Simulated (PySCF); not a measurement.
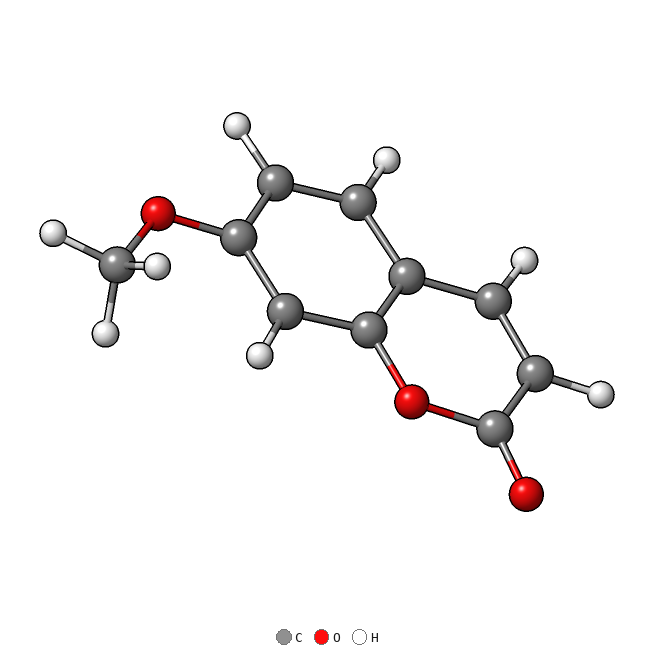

The picture comes from a calculation with PySCF.

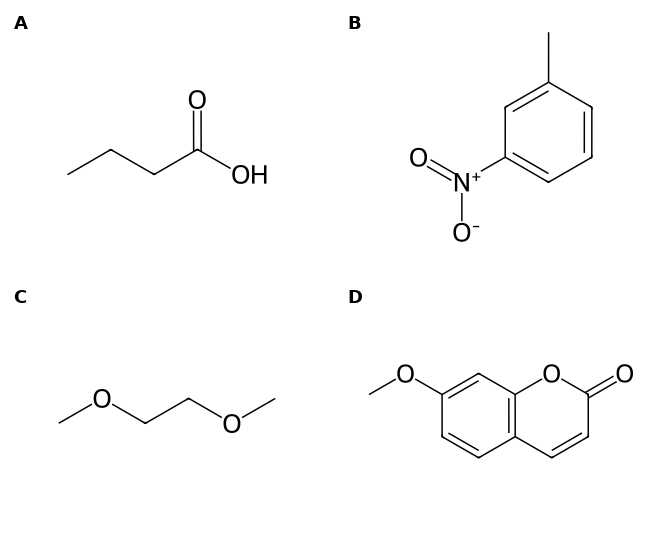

**Which structural formula matches the 3D model?**

D, `COc1ccc2ccc(=O)oc2c1`.

Timing: 4 timed runs behind this (inputs of 14 to 21 atoms) needed 38 s to 4 min of wall time each, on one thread of various Arm Neoverse and Intel Xeon processors. The hosts were shared, so the times are rough.
